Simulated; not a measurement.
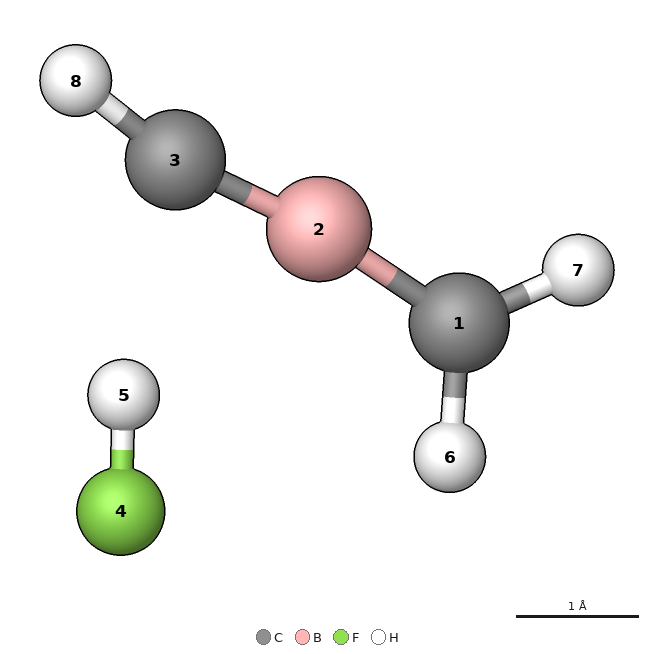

Numbered structure. The geometry was computed by an optimisation with PBE-D4/def2-SVP. No frequency run is at hand to confirm it as a minimum.

Give the bond lengths.

```json
{"bond": "C1–B2", "length (Å)": "1.449"}
{"bond": "C1–H6", "length (Å)": "1.104"}
{"bond": "C1–H7", "length (Å)": "1.103"}
{"bond": "B2–C3", "length (Å)": "1.371"}
{"bond": "C3–H8", "length (Å)": "1.090"}
{"bond": "F4–H5", "length (Å)": "0.960"}
```

Time and hardware: the run behind this (8 atoms in its input) took 45 s of wall time on 2 threads of Arm Neoverse V1. The host was shared, so the time is rough. The program was a development build.
